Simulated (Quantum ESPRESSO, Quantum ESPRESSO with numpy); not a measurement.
## ZnS (4H polytype, cell built by hand): Seebeck coefficient, 600 K against p-type doping, fitted and tested on a withheld row

System: ZnS (4H polytype, cell built by hand), 4 Zn and 4 S in the cell, space group P6_3mc. Cell as run: a = 3.781, b = 3.781, c = 12.380 Å, angles 90.0, 90.0, 120.0°, 8 atoms. From the study “Band extrema and thermoelectric coefficients of ZnS (4H polytype, cell built by hand)”.

Method: DFT PBEsol, scalar-relativistic, plane waves, GBRV ultrasoft pseudopotentials (Quantum ESPRESSO 7.5). Settings shared by all rows: cutoff 45 Ry. Semilocal functionals usually give gaps that are too small, and light masses that are too light along with them. The cell was built by hand with ideal stacking and relaxed free-standing, without a substrate.

Mean of the diagonal.

Computed values, one withheld:

```
p-type doping (cm⁻³)  Seebeck coefficient, 600 K (μV/K)
            1.000e17                              855.4
            1.000e18                                  ?
            3.000e18                              562.4
            1.000e19                              459.0
            3.000e19                              365.3
            1.000e20                              264.7
            3.000e20                              179.0
            1.000e21                              100.1
```

Q: Choose a law, fit it, and give the withheld Seebeck coefficient, 600 K (p-type doping = 1.000e18 cm⁻³).

**Law.** For a non-degenerate semiconductor the Seebeck coefficient moves by (k/e) ln 10 = 198 μV/K for each decade of carriers, a straight line in log10 n. Only rows with |S| over 200 μV/K (a picked bound, near the onset of degeneracy) and past any maximum of |S| are used. In symbols, S = c0 + c1 log10 n, with Seebeck coefficient, 600 K in μV/K.

**Fit.** Least squares on 5 rows: the means are 18.7908 for log10 n and 501.36 for the value; the sums about the means are Sxx = 5.28223 and Sxy = -1041.56. So c1 = Sxy/Sxx = -197.183 and c0 = 501.36 − c1 × 18.7908 = 4206.58.

```
p-type doping (cm⁻³)  log10 n  computed     fit  computed − fit
            1.000e17       17     855.4  854.47            0.93
            3.000e18   18.477     562.4  563.23           -0.83
            1.000e19       19     459.0  460.10           -1.10
            3.000e19   19.477     365.3  366.05           -0.75
            1.000e20       20     264.7  262.92            1.78
```

The slope is -197 μV/K a decade, 99 % of the non-degenerate 198.

**Prediction.** At p-type doping = 1.000e18 cm⁻³, log10 n = 18, so the law predicts 657.29 μV/K. The computed value is 657.0 μV/K, 0.29 below the prediction (under 0.1 % of it). The row lies between fitted rows, so this is an interpolation. The miss is smaller than the rms residual of the fit, 1.14.

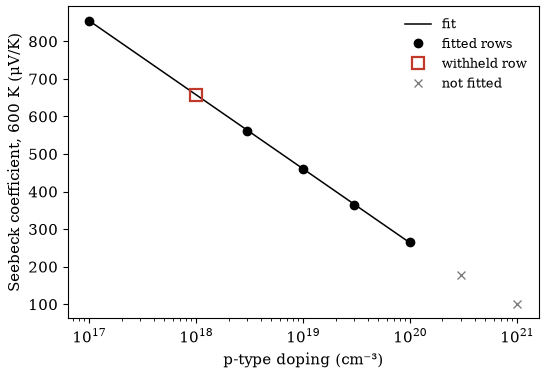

The rows, the fitted law and the withheld row.

Wall times in the study that this comes from, which may hold more runs than are used here (Quantum ESPRESSO's pw.x, PBEsol, ZnS, 8 atoms, cutoff 45 Ry), all on 4 MPI ranks of Arm Neoverse V2, shared host:

| run | k-mesh | dense mesh | runs | wall time |
| --- | --- | --- | --- | --- |
| SCF | 6×6×2 | – | 1 | 29 s |
| cell relaxation | 9×9×2 | – | 1 | 7.3 min |
| SCF | 9×9×2 | – | 1 | 56 s |
| states at fixed density | 18×18×4 | 18×18×4 | 1 | 2.2 min |
| bands at fixed density | – | – | 2 | 88 s to 2.3 min each |

Each time is that of one step. Some steps read the files of earlier runs, which need not all be listed here.

[Launcher and loader lines and one remark on files are left out of these logs.]

[Logs are printed without paths, hosts, clocks, repeated set-up lines and the standing remarks that a program may print on its own settings, such as how far it seeks lower states.]

[Hosts, paths, dates, database ids (printed as entryN), source tags and the programs' standing remarks are cut or masked in the printed files.]
